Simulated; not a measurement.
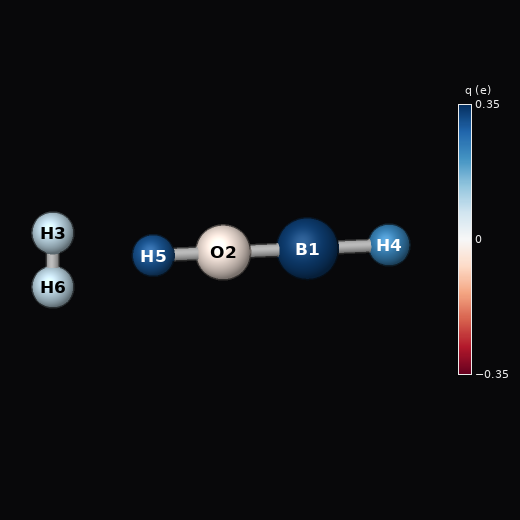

Atoms are coloured by their Mulliken charges. State: charge +1, singlet. Computed geometry: PBE0-D4/def2-TZVP optimisation. No frequency run is at hand to confirm it as a minimum. Properties computed with RKS PBE0-D4/def2-TZVP.

Q: Which atom carries the highest charge (most positive or least negative)?

A: B1 (0.33 e).

Q: And the lowest?

A: O2 (−0.04 e).

Give the Mulliken charges atom by atom.

```
atom  value (e)
  B1       0.33
  O2      −0.04
  H3       0.09
  H4       0.23
  H5       0.30
  H6       0.09
```

Mulliken values depend strongly on the basis set and can even reverse the polarity of a bond.

Time and hardware: the PBE0-D4/def2-TZVP run behind this (6 atoms in its input) took 4.7 s (wall time) on 2 threads of Arm Neoverse V2. The host was shared, and the program was a development build.
